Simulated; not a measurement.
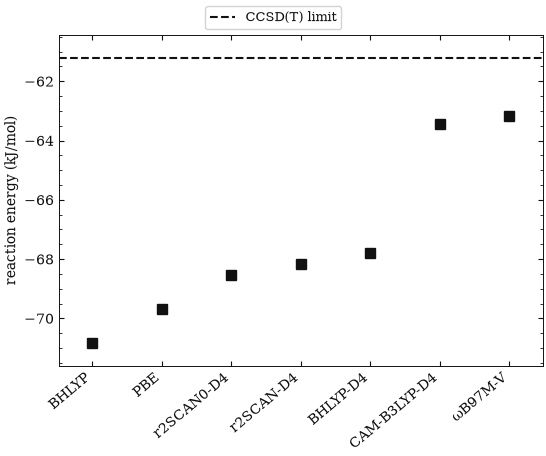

Electronic reaction energy of CH₃Cl₃Ge (Cl[CH2][GeH]([Cl])[Cl]) + H₂S (S) → GeH₂SCl₂ ([SH][GeH]([Cl])[Cl]) + CH₃Cl (CCl) (SMILES in brackets) at several levels (functionals in def2-TZVPP unless a basis is named), isolated molecules at PBE0-D4 triple-zeta geometries, minima by their frequencies, no zero-point or thermal terms. The line is frozen-core CCSD(T) at the basis limit (MP2 extrapolated from triple and quadruple zeta, plus CCSD(T) less MP2 in a smaller set). No dispersion term is added to BHLYP and PBE.

### What range do the values span, the line included?

From −70.8 kJ/mol (BHLYP) to −61.2 kJ/mol (CCSD(T) limit).

### Give the values.

```tsv
level	kJ/mol	less CCSD(T) limit
BHLYP	−70.8	−9.6
PBE	−69.7	−8.5
r2SCAN0-D4	−68.5	−7.3
r2SCAN-D4	−68.2	−6.9
BHLYP-D4	−67.8	−6.6
CAM-B3LYP-D4	−63.4	−2.2
ωB97M-V	−63.2	−1.9
CCSD(T) limit	−61.2	0.0
```

Note: no scalar relativity up to krypton; outer-core shells are correlated without core-valence functions, which makes the correlated values less sure; one conformer of each flexible molecule.
